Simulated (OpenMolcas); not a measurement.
# One shape, several levels: BPH6 (SMILES [BH3-][PH3+])

Wanted: a comparison of 6 runs (HF/def2-SVPD, SVWN5/def2-SVPD, TPSS/def2-SVPD, revPBE/def2-SVPD, MP2/def2-SVPD, CCSD(T)/def2-SVPD) of BPH6. 

Program for the calculation: OpenMolcas 26.06.

## Step 1: Starting point

BPH6: 8 atoms, total charge 0, spin state singlet. SMILES: `[BH3-][PH3+]`. The shape is that of a PBE0-D4/def2-TZVP optimisation.

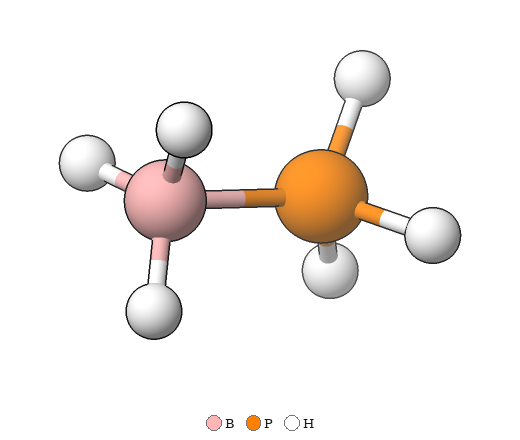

The structure, seen from a chosen angle (boron pink, phosphorus orange, hydrogen white).

## Step 2: Energy and forces at HF/def2-SVPD (run 1)

Contents of mol.xyz:

```xyz
8

B     -0.556100     0.227200    -0.914000
P      0.433900    -0.181600     0.667700
H     -1.693400     0.343100    -0.520100
H     -0.367800    -0.730200    -1.628000
H     -0.055500     1.254200    -1.309900
H      0.418800     0.755700     1.718800
H      1.823100    -0.380300     0.547100
H      0.089200    -1.345200     1.382600
```

Contents of mol.input:

```
&GATEWAY
  BasLib=$CurrDir
  Coord=mol.xyz
  Basis=def2-SVPD
  Group=NoSym

&SEWARD

&SCF
  Thresholds=1e-10 1e-07 1e-07 1e-05
  PrOrbitals=1 2

&ALASKA
```

The basis set def2-SVPD is read from a file made from the Basis Set Exchange's data (not shown).

Started as:

```
$ export MOLCAS_MEM=1860
$ pymolcas mol.input > mol.log
```

What it wrote:

```text
--- Start Module: gateway ---
[...]
--- Stop Module: gateway /rc=_RC_ALL_IS_WELL_ ---
[...]
      Basis functions           92
[...]
--- Start Module: scf ---
[...]
       Convergence after  11 Iterations
[...]
::    Total SCF energy                               -368.7562783083
[...]
      Total spin, S                                     0.0000000000
[...]
      Total electronic charge=   26.000000
      Total            charge=   -0.000000
[...]
      Dipole Moment (debye):
      Origin of the operator (angstrom)=    0.1568   -0.0672    0.2251
                   X=  2.2814E+00               Y= -9.4214E-01               Z=  3.6448E+00           Total=  4.4019E+00
      Quadrupole Moment (debye*angstrom):
[...]
--- Stop Module: scf /rc=_RC_ALL_IS_WELL_ ---
[...]
--- Start Module: alaska ---
[...]
 *              Molecular gradients               *
 **************************************************
  Irreducible representation: a
 ------------------------------------------------------------------------------------------
                              X                       Y                       Z
 ------------------------------------------------------------------------------------------
  B1                6.55808132438462E-03   -2.74011625901371E-03    1.04772239509741E-02
  P2               -1.45060707779399E-02    6.02938718916313E-03   -2.31488578393595E-02
  H3                3.34812844916854E-03   -5.33334351212944E-04    5.01832409108838E-05
  H4                1.62106229568526E-04    2.05884250699628E-03    2.70840325209587E-03
  H5               -5.73033505680276E-04   -2.71532155157539E-03    1.94171255009534E-03
  H6                1.13895199432544E-03    8.71737377697190E-04    3.37322974234988E-03
  H7                3.21497257846648E-03   -7.76388003348116E-04    1.68809742494674E-03
  H8                6.56863707679367E-04   -2.19480690872942E-03    2.91000767792315E-03
[...]
--- Stop Module: alaska /rc=_RC_ALL_IS_WELL_ ---
[...]
```

Wall time 7.2 s (1 thread of Arm Neoverse V2, shared host); peak memory 0.5 GiB.

## Step 3: Energy and gradient at SVWN5/def2-SVPD (run 2)

Contents of test.input:

```
&GATEWAY
 BasLib=$CurrDir
 Coord
 8
 angstrom
 B       -0.556100       0.227200      -0.914000
 P        0.433900      -0.181600       0.667700
 H       -1.693400       0.343100      -0.520100
 H       -0.367800      -0.730200      -1.628000
 H       -0.055500       1.254200      -1.309900
 H        0.418800       0.755700       1.718800
 H        1.823100      -0.380300       0.547100
 H        0.089200      -1.345200       1.382600
 Basis=def2-SVPD
 Group=NoSym

&SEWARD
 GridInput
 Grid=UltraFine
 End of Grid

&SCF
 KSDFT=SVWN5
 Thresholds=1e-10 1e-07 1e-07 1e-05
 PrOrbitals=1 1

&ALASKA
```

The basis set def2-SVPD is read from a file made from the Basis Set Exchange's data (not shown).

Started as:

```
$ export MOLCAS_MEM=1860
$ pymolcas test.input > test.log
```

What it wrote:

```text
--- Start Module: gateway ---
[...]
--- Stop Module: gateway /rc=_RC_ALL_IS_WELL_ ---
[...]
      Basis functions           92
[...]
--- Start Module: scf ---
[...]
       Convergence after  12 Iterations
[...]
::    Total KS-DFT energy                            -368.0451453963
[...]
      Total spin, S                                     0.0000000000
[...]
      Total electronic charge=   26.000000
      Total            charge=   -0.000000
[...]
      Dipole Moment (debye):
      Origin of the operator (angstrom)=    0.1568   -0.0672    0.2251
                   X=  2.0355E+00               Y= -8.4052E-01               Z=  3.2523E+00           Total=  3.9277E+00
      Quadrupole Moment (debye*angstrom):
[...]
--- Stop Module: scf /rc=_RC_ALL_IS_WELL_ ---
[...]
--- Start Module: alaska ---
[...]
 *              Molecular gradients               *
 **************************************************
  Irreducible representation: a
 ------------------------------------------------------------------------------------------
                              X                       Y                       Z
 ------------------------------------------------------------------------------------------
  B1               -4.77212639553226E-03    1.94239694713505E-03   -7.62576025376749E-03
  P2                9.66915545246017E-03   -3.95267471344685E-03    1.54922057295899E-02
  H3                6.65170997247122E-03   -6.91006189953491E-04   -2.22046213089899E-03
  H4               -1.05883200105483E-03    5.56746120513285E-03    4.22456797159798E-03
  H5               -2.86128907144456E-03   -5.98279435982274E-03    2.36750108553463E-03
  H6               -2.45821129008311E-04   -5.90926436047345E-03   -7.33320996202202E-03
  H7               -9.25443966535422E-03    1.41357714788248E-03    2.33493233583348E-04
  H8                1.87164283749564E-03    7.61230432359294E-03   -5.13833567368938E-03
[...]
--- Stop Module: alaska /rc=_RC_ALL_IS_WELL_ ---
[...]
```

Run time: 22 s. Hardware: 1 thread of Arm Neoverse V2, shared host; peak memory 0.51 GiB.

Runs 3 to 5 aren't shown in full; the table further down has their settings and results.

## Step 4: A single-point energy at CCSD(T)/def2-SVPD (run 6)

Contents of test.inp:

```
>>> EXPORT MOLCAS_PRINT=2

&gateway
  baslib
  $CurrDir
  basisset
  B.def2-SVPD....
  B1 -0.556100 0.227200 -0.914000 angstrom
  End of Basis
  basisset
  P.def2-SVPD....
  P2 0.433900 -0.181600 0.667700 angstrom
  End of Basis
  basisset
  H.def2-SVPD....
  H3 -1.693400 0.343100 -0.520100 angstrom
  H4 -0.367800 -0.730200 -1.628000 angstrom
  H5 -0.055500 1.254200 -1.309900 angstrom
  H6 0.418800 0.755700 1.718800 angstrom
  H7 1.823100 -0.380300 0.547100 angstrom
  H8 0.089200 -1.345200 1.382600 angstrom
  End of Basis

&seward

&scf
  thresholds
  1e-10 1e-07 1e-07 1e-05
  prorbitals
  0

&rasscf
  fileorb
  $Project.ScfOrb
  spin
  1
  nactel
  0 0 0
  inactive
  13
  ras2
  0
  outorbitals
  Canonical
  orblisting
  Few

&motra
  jobiph
  frozen
  6

&ccsdt
  cct
  triples
  2
  iterations
  80
  accuracy
  1e-08
  extrapolation
  5 4
```

The basis set def2-SVPD is read from a file made from the Basis Set Exchange's data (not shown).

Started as:

```
$ export MOLCAS_MEM=1860
$ pymolcas test.inp > test.log
```

What it wrote:

```text
--- Start Module: gateway ---
[...]
--- Stop Module: gateway /rc=_RC_ALL_IS_WELL_ ---
[...]
      Basis functions           92
[...]
       Convergence after  11 Iterations
[...]
::    Total SCF energy                               -368.7562783083
[...]
      Total spin, S                                     0.0000000000
[...]
      Number of active orbitals                  0
[...]
      Spin quantum number                      0.0
[...]
      Active orbitals                            0
[...]
      Number of CSFs                             1
[...]
      Number of root(s) required                 1
[...]
      Convergence after  4 iterations
[...]
      Natural orbitals and occupation numbers for root  1
      ************************************************************************************************************************
      *                                                    Final results                                                     *
      ************************************************************************************************************************
[...]
::    RASSCF root number  1 Total energy:   -368.75627831
[...]
      Total electronic charge=   26.000000
      Total            charge=   -0.000000
[...]
      Dipole Moment (debye):
      Origin of the operator (angstrom)=    0.1568   -0.0672    0.2251
                   X=  2.2814E+00               Y= -9.4214E-01               Z=  3.6448E+00           Total=  4.4019E+00
      Quadrupole Moment (debye*angstrom):
[...]
--- Start Module: motra ---
[...]
      *** WARNING: Default frozen orbitals is overwritten by user input.
      *** Default values:   6
[...]
--- Stop Module: motra /rc=_RC_ALL_IS_WELL_ ---
[...]
--- Start Module: ccsdt ---
[...]
      Convergence after                    14  Iterations
      Total energy (diff) :    -369.06151915       0.00000000
[...]
 METHOD                       : CCSD+T(CCSD)+<T3(1)WT1> = CCSD(T)
[...]
       CCSD     =      -369.0615191495493
[...]
--- Stop Module: ccsdt /rc=_RC_ALL_IS_WELL_ ---
[...]
```

Run time: 30 s. Hardware: 1 thread of Arm Neoverse V2, shared host; peak memory 0.51 GiB.

## Step 5: Overview of the runs

```csv
run,level,integration grid,task,energy (Eh),dipole moment (D) of the reference,HOMO energy (eV),LUMO energy (eV),wall time
1,HF/def2-SVPD,–,gradient,-368.756278,4.40,-11.88,2.15,7.2 s
2,SVWN5/def2-SVPD,UltraFine,gradient,-368.045145,3.93,-7.28,-0.71,22 s
3,TPSS/def2-SVPD,UltraFine,gradient,-369.705632,3.95,-7.47,-0.32,42 s
4,revPBE/def2-SVPD,UltraFine,gradient,-369.584584,3.90,-7.24,-0.58,31 s
5,MP2/def2-SVPD,–,energy,-369.015188,4.40,-11.88,2.15,6 s
6,CCSD(T)/def2-SVPD,–,energy,-369.070350,4.40,-11.88,2.15,30 s
```

## Step 6: Outcome

| quantity | value |
| --- | --- |
| run 6: total energy | -369.07035 Eh |
| run 6: dipole moment (mean-field density) | 4.40 D |
| run 6: HOMO energy (Hartree–Fock orbitals) | -11.88 eV |
| run 6: LUMO energy (Hartree–Fock orbitals) | 2.15 eV |
| run 6: HOMO–LUMO gap (Hartree–Fock orbitals) | 14.03 eV |
| run 6: correlation energy (6 core orbitals frozen) | -314.1 mEh |
| run 6: (T) correction | -8.83 mEh |

**Reading.** Below the HF energy at the same shape and in the same basis (def2-SVPD): MP2 -258.9 mEh; CCSD(T) -314.1 mEh. Over runs 1, 2, 3, 4 the dipole moment (its size) runs from 3.90 D (revPBE/def2-SVPD) to 4.40 D (HF/def2-SVPD). Over runs 1, 2, 3, 4 the HOMO–LUMO gap runs from 6.57 eV (SVWN5/def2-SVPD) to 14.03 eV (HF/def2-SVPD). Exact exchange widens orbital gaps. Totals of different functionals can't be ranked against each other. All runs together took 2.3 min, the longest 42 s.
